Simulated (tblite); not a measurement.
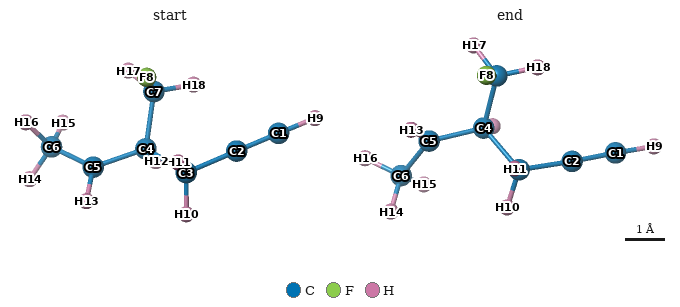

The structure of C₇H₁₀F (multiplicity 2) before (left) and after (right) a relaxation, at one scale.

The picture is a ball-and-stick view, seen at a tilt.

Method: tblite, GFN2-xTB geometry optimisation, gas phase. 

### Describe what moved and what it gained.

Over 197 geometry steps the energy falls by 44.3 kJ/mol. The largest move after the best rigid fit is that of H13, 1.92 Å. By element the largest moves are H 1.92 Å, C 0.80 Å, F 0.54 Å. Near-neighbour distances that change, for instance: C6–H16 1.134 → 1.094 Å, C2–C3 1.477 → 1.444 Å, C4–H12 1.123 → 1.097 Å, C1–C2 1.217 → 1.197 Å. Among the angles between lasting bonds that change: F8–C7–H18 113.0° → 106.7°, H10–C3–H11 114.8° → 108.6°, C5–C6–H15 117.3° → 111.3°. Groups turn about C4–C5 by about 100°. Cost: 1.2 s on 1 thread of Arm Neoverse V1 (shared host).
